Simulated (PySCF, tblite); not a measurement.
# C6H10GeOS: geometry, infrared bands and NMR shifts

Aim: predict the infrared bands and NMR shifts of C6H10GeOS (`CCc1co[c]([GeH2][SH])c1`).

The runs use tblite 0.8.0 and PySCF 2.14.0, with density-fitted response routines of our own; the level of theory stands in each step. All values are computed, except where a source is named. Atoms count from 0, in the outputs and in this text.

## (1) Starting geometry

19 atoms, charge 0, multiplicity 1; geometry from: force field or distance geometry start.

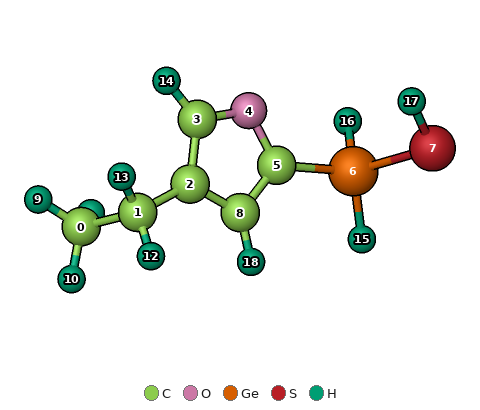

As it starts; carbon green, oxygen pink, germanium orange, sulfur red, hydrogen teal, atoms numbered.

## (2) Optimising the geometry with GFN2-xTB

Job settings and geometry (Å):

```
{"job": {"kind": "relax", "xc": "GFN2-xTB", "basis": "xTB"}, "charge": 0, "multiplicity": 1}
C      3.015400    -0.466000    -0.426600
C      2.030200     0.625600    -0.852000
C      0.715100     0.379200    -0.227900
C      0.345700     0.904500     0.993600
O     -0.879600     0.496700     1.242400
C     -1.355000    -0.235500     0.251400
Ge    -3.118600    -0.987300     0.254400
S     -4.491300     0.663100    -0.333800
C     -0.358800    -0.329100    -0.692600
H      3.876400    -0.042500     0.129400
H      3.377900    -0.968500    -1.365800
H      2.554100    -1.217400     0.249700
H      1.995500     0.659900    -1.942100
H      2.418400     1.615000    -0.477800
H      0.938100     1.523100     1.673800
H     -3.218100    -2.135700    -0.770300
H     -3.392700    -1.470100     1.699600
H     -4.010000     1.853300     0.210600
H     -0.452400    -0.859000    -1.608200
```

Run with:

```sh
$ OMP_NUM_THREADS=1 python probes_run.py task.json out
```

This one command runs all jobs of the session in turn.

Log:

```text
step      E/eV     max force
  0    -739.59855    2.853
  1    -739.83074    0.968
  2    -739.89809    0.673
  3    -739.94653    0.531
  4    -739.98367    0.551
  5    -740.03322    0.492
  6    -740.05527    0.328
  7    -740.06496    0.169
  8    -740.07045    0.181
  9    -740.07612    0.170
 10    -740.08117    0.150
 11    -740.08529    0.144
 12    -740.08855    0.148
 13    -740.09104    0.104
 14    -740.09286    0.098
 15    -740.09434    0.098
 16    -740.09581    0.110
 17    -740.09720    0.097
 18    -740.09817    0.074
 19    -740.09877    0.071
 20    -740.09929    0.059
 21    -740.09990    0.066
 22    -740.10052    0.065
 23    -740.10106    0.049
 24    -740.10152    0.050
 25    -740.10197    0.063
 26    -740.10239    0.054
 27    -740.10271    0.037
 28    -740.10296    0.037
 29    -740.10318    0.045
 30    -740.10345    0.043
 31    -740.10372    0.040
 32    -740.10399    0.041
 33    -740.10428    0.045
 34    -740.10460    0.052
 35    -740.10495    0.041
 36    -740.10526    0.038
 37    -740.10554    0.038
 38    -740.10585    0.061
 39    -740.10623    0.068
 40    -740.10665    0.054
 41    -740.10706    0.055
 42    -740.10746    0.052
 43    -740.10790    0.067
 44    -740.10834    0.062
 45    -740.10869    0.038
 46    -740.10891    0.035
 47    -740.10909    0.035
 48    -740.10926    0.033
 49    -740.10944    0.032
 50    -740.10964    0.034
 51    -740.10986    0.034
 52    -740.11013    0.049
 53    -740.11045    0.049
 54    -740.11081    0.044
 55    -740.11122    0.053
 56    -740.11178    0.073
 57    -740.11265    0.113
 58    -740.11408    0.150
 59    -740.11621    0.165
 60    -740.11897    0.179
 61    -740.07899    1.044
 62    -740.12394    0.165
 63    -740.12702    0.153
 64    -740.13383    0.633
 65    -740.14255    0.127
 66    -740.14965    0.134
 67    -740.14372    0.824
 68    -740.16359    0.144
 69    -740.16948    0.146
 70    -740.17279    0.548
 71    -740.18164    0.165
 72    -740.18444    0.166
 73    -740.19041    0.234
 74    -740.19294    0.139
 75    -740.19659    0.104
 76    -740.19877    0.118
 77    -740.20139    0.151
 78    -740.20366    0.164
 79    -740.20616    0.147
 80    -740.20847    0.121
 81    -740.20989    0.172
 82    -740.21116    0.091
 83    -740.21222    0.075
 84    -740.21378    0.060
 85    -740.21445    0.060
 86    -740.21510    0.042
 87    -740.21531    0.036
 88    -740.21552    0.038
 89    -740.21578    0.045
 90    -740.21606    0.046
 91    -740.21632    0.036
 92    -740.21658    0.043
 93    -740.21686    0.044
 94    -740.21715    0.042
 95    -740.21739    0.035
 96    -740.21755    0.030
 97    -740.21769    0.027
 98    -740.21783    0.031
 99    -740.21800    0.035
100    -740.21813    0.025
101    -740.21824    0.028
102    -740.21835    0.026
103    -740.21846    0.032
104    -740.21859    0.027
105    -740.21870    0.025
106    -740.21880    0.022
107    -740.21891    0.026
108    -740.21906    0.037
109    -740.21926    0.036
110    -740.21944    0.028
111    -740.21958    0.024
112    -740.21970    0.026
113    -740.21984    0.035
114    -740.22005    0.043
115    -740.22030    0.040
116    -740.22050    0.034
117    -740.22064    0.027
118    -740.22073    0.019
119    -740.22082    0.020
120    -740.22089    0.021
121    -740.22093    0.016
122    -740.22096    0.012
123    -740.22099    0.015
124    -740.22101    0.012
125    -740.22103    0.009
```

Relaxation path: (not every step is listed)

| step | energy from step 0 (eV) | largest force (eV/Å) |
| --- | --- | --- |
| 0 | 0.0000 | 2.8529 |
| 1 | -0.2322 | 0.9680 |
| 2 | -0.2995 | 0.6728 |
| 3 | -0.3480 | 0.5308 |
| 4 | -0.3851 | 0.5514 |
| 5 | -0.4347 | 0.4920 |
| 6 | -0.4567 | 0.3279 |
| 7 | -0.4664 | 0.1690 |
| 8 | -0.4719 | 0.1809 |
| 19 | -0.5002 | 0.0708 |
| 30 | -0.5049 | 0.0432 |
| 41 | -0.5085 | 0.0553 |
| 52 | -0.5116 | 0.0487 |
| 63 | -0.5285 | 0.1529 |
| 74 | -0.5944 | 0.1386 |
| 85 | -0.6159 | 0.0601 |
| 96 | -0.6190 | 0.0299 |
| 107 | -0.6204 | 0.0262 |
| 118 | -0.6222 | 0.0191 |
| 120 | -0.6223 | 0.0215 |
| 121 | -0.6224 | 0.0164 |
| 122 | -0.6224 | 0.0122 |
| 123 | -0.6224 | 0.0153 |
| 124 | -0.6225 | 0.0115 |
| 125 | -0.6225 | 0.0086 |

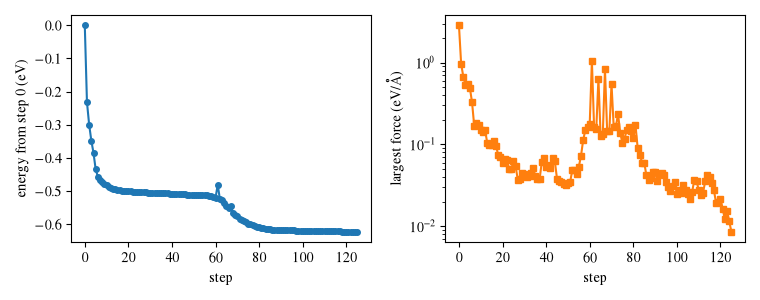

Energy and force, step by step.

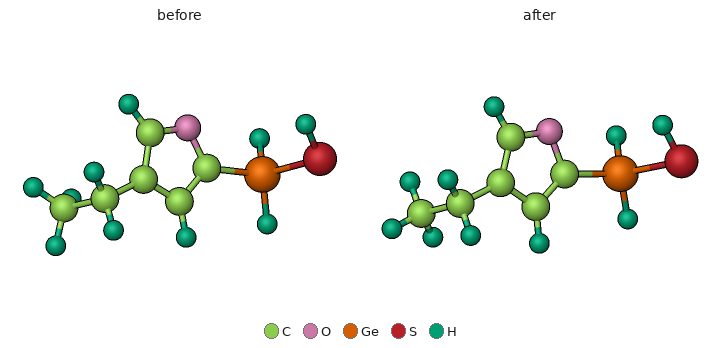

The geometry before (left) and after (right).

Close pairs (by a distance rule), those that changed most:

| bond | before (Å) | after (Å) | change (Å) |
| --- | --- | --- | --- |
| S7–H17 | 1.394 | 1.327 | -0.068 |
| C2–C8 | 1.368 | 1.419 | +0.051 |
| Ge6–H15 | 1.542 | 1.500 | -0.042 |
| Ge6–H16 | 1.548 | 1.508 | -0.041 |
| C0–H10 | 1.125 | 1.087 | -0.038 |
| C1–H13 | 1.127 | 1.092 | -0.035 |
| O4–C5 | 1.321 | 1.356 | +0.035 |
| C3–O4 | 1.315 | 1.342 | +0.027 |

The end geometry stands in the next job.

## (3) Infrared spectrum with GFN2-xTB

Job settings and geometry (Å):

```
{"job": {"kind": "ir", "xc": "GFN2-xTB", "basis": "xTB"}, "charge": 0, "multiplicity": 1}
C      3.034790    -0.537223    -0.453151
C      2.117666     0.609436    -0.881698
C      0.765954     0.462774    -0.267551
C      0.306629     1.025591     0.886383
O     -0.949545     0.631021     1.148313
C     -1.322287    -0.211102     0.153642
Ge    -3.123684    -0.901541     0.345653
S     -4.609707     0.606902    -0.280094
C     -0.301466    -0.343676    -0.740891
H      3.153461    -0.541504     0.628048
H      4.015732    -0.429711    -0.909693
H      2.613654    -1.493056    -0.755748
H      2.022011     0.609909    -1.969346
H      2.555133     1.560783    -0.573375
H      0.765623     1.703102     1.580122
H     -3.337785    -2.109509    -0.518219
H     -3.341568    -1.259047     1.793990
H     -4.061536     1.568171     0.451831
H     -0.312879    -0.942070    -1.630513
```

Log:

```text
mode    cm-1     km/mol
  1       8.7      0.42
  2      33.3      0.01
  3      53.4      0.76
  4     110.9      3.81
  5     116.7      1.31
  6     150.5     37.12
  7     203.4      0.04
  8     216.9     16.71
  9     287.9      9.46
 10     337.8      5.84
 11     393.6     45.69
 12     400.5     12.21
 13     415.1     59.66
 14     588.8     15.50
 15     603.2     27.33
 16     630.9      2.66
 17     665.2    244.49
 18     676.9      2.83
 19     738.5    124.29
 20     760.3     14.70
 21     798.8    209.91
 22     819.7      5.48
 23     828.2      3.41
 24     905.0      8.29
 25     966.0      6.52
 26    1030.6      2.23
 27    1063.1      0.26
 28    1064.0     53.38
 29    1083.0      8.80
 30    1117.6      2.03
 31    1195.9      6.86
 32    1226.4     51.19
 33    1241.7      9.28
 34    1320.1      1.01
 35    1382.0      3.04
 36    1409.1      0.98
 37    1472.6      6.60
 38    1480.6      2.84
 39    1498.1      3.37
 40    1504.6      3.24
 41    1603.3      1.01
 42    1922.9    265.05
 43    2014.7    371.20
 44    2425.3    110.26
 45    2979.0     24.43
 46    2988.0     32.88
 47    3036.6     45.18
 48    3037.7     51.08
 49    3042.3     23.37
 50    3159.5     12.96
 51    3162.9      9.03
```

The strongest bands and the atoms that carry them (share of the mass-weighted mode):

```
cm⁻¹  km/mol                        atoms
 415    59.7           H16 35 %, H15 31 %
 665   244.5                     H16 77 %
 738   124.3           H17 61 %, H15 29 %
 799   209.9           H15 52 %, H16 43 %
1064    53.4  C5 24 %, H18 16 %, H14 12 %
1923   265.1           H16 85 %, H15 14 %
2015   371.2           H15 84 %, H16 14 %
2425   110.3                     H17 97 %
```

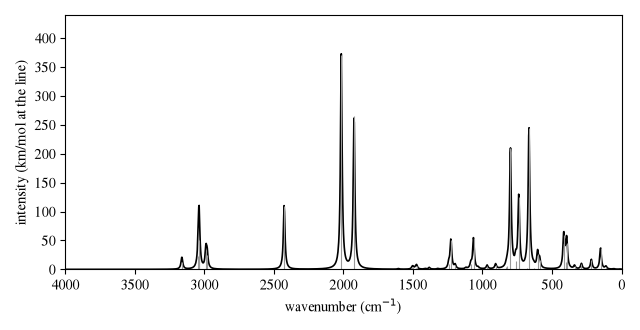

The infrared spectrum from these modes, unscaled. Lines are broadened to a width of 14 cm⁻¹ (Lorentzian).

## (4) Shielding tensors: PBE0/pcSseg-1

Same as in step 3 but for these lines:

```diff
@@ -1,2 +1,2 @@
-{"job": {"kind": "ir", "xc": "GFN2-xTB", "basis": "xTB"}, "charge": 0, "multiplicity": 1}
+{"job": {"kind": "nmr", "xc": "PBE0", "basis": "pcSseg-1"}, "charge": 0, "multiplicity": 1}
 C      3.034790    -0.537223    -0.453151
```

Level: GIAO PBE0/pcSseg-1 NMR shielding, non-relativistic, gas phase.

Log:

```text
coarse grid: 74712 points
cycle   1  E = -2783.9390205184  dE =  7.552e-01  |g| = 9.869e-01  |ddm| = 4.233e+00
cycle   2  E = -2783.8929447328  dE =  4.608e-02  |g| = 1.076e+00  |ddm| = 1.318e+00
cycle   3  E = -2784.0391679252  dE = -1.462e-01  |g| = 1.240e-01  |ddm| = 8.052e-01
cycle   4  E = -2784.0415621158  dE = -2.394e-03  |g| = 5.971e-02  |ddm| = 1.413e-01
cycle   5  E = -2784.0422740619  dE = -7.119e-04  |g| = 1.098e-02  |ddm| = 5.151e-02
cycle   6  E = -2784.0422982069  dE = -2.414e-05  |g| = 4.857e-03  |ddm| = 1.332e-02
cycle   7  E = -2784.0423036121  dE = -5.405e-06  |g| = 1.031e-03  |ddm| = 4.590e-03
final grid: 156960 points
cycle   8  E = -2784.0422468468  dE =  2.557e-07  |g| = 1.576e-03  |ddm| = 3.265e-03
cycle   9  E = -2784.0422458121  dE =  1.035e-06  |g| = 2.687e-03  |ddm| = 3.720e-03
cycle  10  E = -2784.0422474072  dE = -1.595e-06  |g| = 2.428e-04  |ddm| = 2.275e-03
cycle  11  E = -2784.0422474222  dE = -1.497e-08  |g| = 4.821e-05  |ddm| = 2.505e-04
cycle  12  E = -2784.0422474226  dE = -4.802e-10  |g| = 1.204e-05  |ddm| = 5.356e-05
converged SCF energy = -2784.0422474226

GIAO shielding tensors (ppm)
atom      isotropic    diamagn.    paramagn.     s11        s22        s33       span
  0 C      165.139     246.119     -80.980    151.314    158.141    185.961     34.648
  1 C      164.095     244.278     -80.183    152.699    166.309    173.277     20.579
  2 C       50.758     265.572    -214.814    -27.281     28.136    151.419    178.700
  3 C       37.646     253.897    -216.251    -36.132     47.772    101.298    137.430
  4 O       21.313     401.844    -380.531   -107.922    -69.492    241.354    349.276
  5 C       27.375     263.706    -236.331    -45.495     26.539    101.081    146.576
  6 Ge    1457.075    2753.939   -1296.865   1370.947   1465.324   1534.953    164.007
  7 S      759.520    1055.588    -296.068    668.359    727.208    882.993    214.634
  8 C       59.706     254.167    -194.461    -32.565     65.231    146.453    179.018
  9 H       30.737      29.779       0.958     26.572     29.725     35.914      9.342
 10 H       30.393      27.001       3.392     26.197     26.776     38.205     12.008
 11 H       30.482      30.231       0.251     25.899     30.178     35.369      9.469
 12 H       29.186      30.296      -1.110     24.497     28.348     34.712     10.215
 13 H       29.111      30.022      -0.911     24.079     28.389     34.865     10.786
 14 H       24.114      33.605      -9.491     20.971     24.676     26.694      5.723
 15 H       26.858      27.862      -1.004     20.028     22.031     38.515     18.487
 16 H       26.319      27.947      -1.628     19.466     21.480     38.013     18.547
 17 H       31.641      30.036       1.605     22.342     29.593     42.987     20.645
 18 H       24.791      35.544     -10.753     22.083     23.442     28.848      6.766
```

It took 98 s on 1 thread of Arm Neoverse N1, shared host; peak memory 1.1 GiB.

The references, computed at this level on geometries of the same kind, shield at (ppm): 1H TMS 31.72, 13C TMS 186.9, 17O H2O 336.1, 33S CS2 504, 73Ge GeMe4 1331. Their shielding less the atom's gives the shift. The references are single molecules in the gas phase, so shifts against H2O, NH3, PH3, H3PO4 or CFCl3 are not on the usual liquid scales and can be off by tens of ppm. Atoms listed in one row are averaged.

```
       atoms                                          environment  σ (ppm)  δ (ppm)
          C5  substituted aromatic carbon next to the ring oxygen     27.4    159.5
          C3                  aromatic CH next to the ring oxygen     37.6    149.3
          C2                          substituted aromatic carbon     50.8    136.2
          C8                                          aromatic CH     59.7    127.2
          C1                          sp3 CH2 on an aromatic ring    164.1     22.8
          C0                                        methyl carbon    165.1     21.8
         H14   hydrogen on an aromatic CH next to the ring oxygen    24.11     7.60
         H18                           hydrogen on an aromatic CH    24.79     6.93
    H15, H16               hydrogen on a germanium bonded to C, S    26.59     5.13
    H12, H13           hydrogen on an sp3 CH2 on an aromatic ring    29.15     2.57
H9, H10, H11                          hydrogen on a methyl carbon    30.54     1.18
         H17                    hydrogen on a sulfur bonded to Ge    31.64     0.08
          O4                                 aromatic ring oxygen     21.3    314.8
         Ge6                        germanium bonded to C, S, 2 H     1457     -126
          S7                               sulfur bonded to Ge, H      760     -256
```

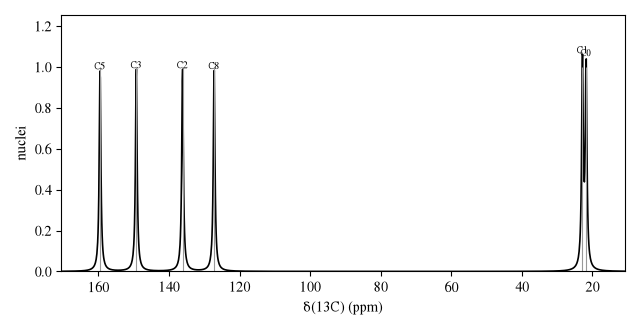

13C lines at the computed shifts, without couplings. Lines are broadened to a width of 0.55 ppm (Lorentzian).

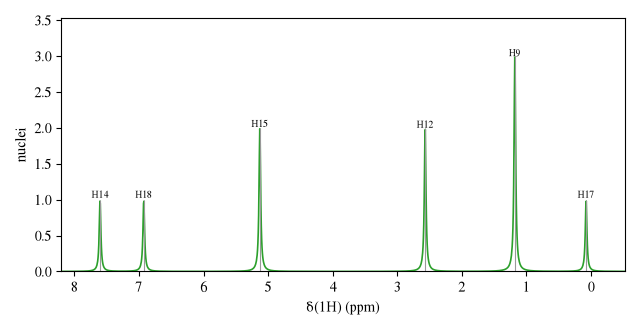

1H lines at the computed shifts, without couplings. Lines are broadened to a width of 0.03 ppm (Lorentzian).

The run also stored atomic charges by several schemes (e):

| atoms | Mulliken | IAO | Hirshfeld | ESP fit |
| --- | --- | --- | --- | --- |
| C0 | -0.27 | -0.41 | -0.12 | -0.09 |
| C1 | -0.11 | -0.26 | -0.06 | 0.09 |
| C2 | -0.32 | -0.05 | -0.03 | -0.08 |
| C3 | 0.21 | -0.01 | 0.00 | -0.07 |
| O4 | -0.38 | -0.23 | -0.07 | -0.12 |
| C5 | -0.11 | -0.10 | -0.05 | 0.02 |
| Ge6 | 0.46 | 0.60 | 0.31 | 0.22 |
| S7 | -0.30 | -0.31 | -0.16 | -0.35 |
| C8 | -0.08 | -0.21 | -0.09 | -0.32 |

IAO charges:

C0 -0.41; C1 -0.26; C2 -0.05; C3 -0.01; O4 -0.23; C5 -0.10; Ge6 0.60; S7 -0.31; C8 -0.21; H9 0.14; H10 0.14; H11 0.14; H12 0.14; H13 0.14; H14 0.17; H15 -0.08; H16 -0.09; H17 0.11; H18 0.16

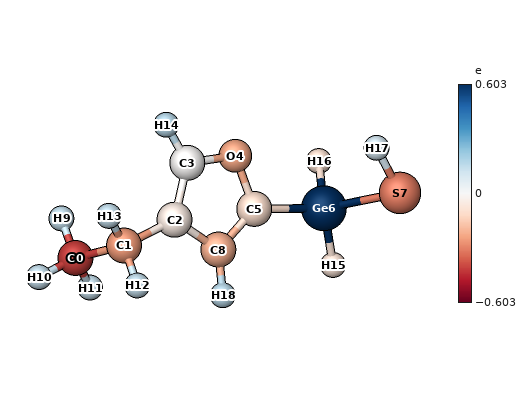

IAO charges, as colours on the atoms.

Mayer bond orders: C0–C1 1.05, C1–C2 1.03, C2–C3 1.60, C3–O4 1.07, O4–C5 1.00, C5–Ge6 0.81, Ge6–S7 1.07, C5–C8 1.54, C8–C2 1.27.

Ring of atoms C2, C3, O4, C5, C8: NICS(0) -11.6, NICS(1) -10.5, NICS(1)zz -25.7 ppm (means of both faces).

## (5) Summary of results

| quantity | value |
| --- | --- |
| strongest single infrared mode (GFN2-xTB) | 2015 cm⁻¹, 371 km/mol |
| zero-point energy (GFN2-xTB) | 86.0 kcal/mol |
| 13C shifts against TMS (PBE0/pcSseg-1) | 159.5, 149.3, 136.2, 127.2, 22.8, 21.8 ppm |
| 1H shifts against TMS (PBE0/pcSseg-1, means over atoms taken as alike) | 7.60, 6.93, 5.13, 2.57, 1.18, 0.08 ppm |
| 17O shifts against H2O (PBE0/pcSseg-1) | 314.8 ppm |
| 73Ge shifts against GeMe4 (PBE0/pcSseg-1) | -126 ppm |
| 33S shifts against CS2 (PBE0/pcSseg-1) | -256 ppm |

What this shows: Relaxing lowered the energy by 0.622 eV in 125 steps; the close pair that moved most is S7–H17, from 1.394 to 1.327 Å. All 51 modes are real, so the xTB geometry is a minimum. The strongest single mode, at 2015 cm⁻¹, moves mainly H15. Unscaled tight-binding wavenumbers are off by several per cent, some by more. Its intensities can rank the bands wrongly. At PBE0/pcSseg-1: The widest tensor belongs to O4: span 349 ppm, with a paramagnetic part of -381 ppm. NICS(1)zz of -26 ppm above the planar ring from C2 marks a diatropic (aromatic) ring current. Spin-orbit coupling is left out, which matters for shieldings and couplings at and beside the heavy atoms.
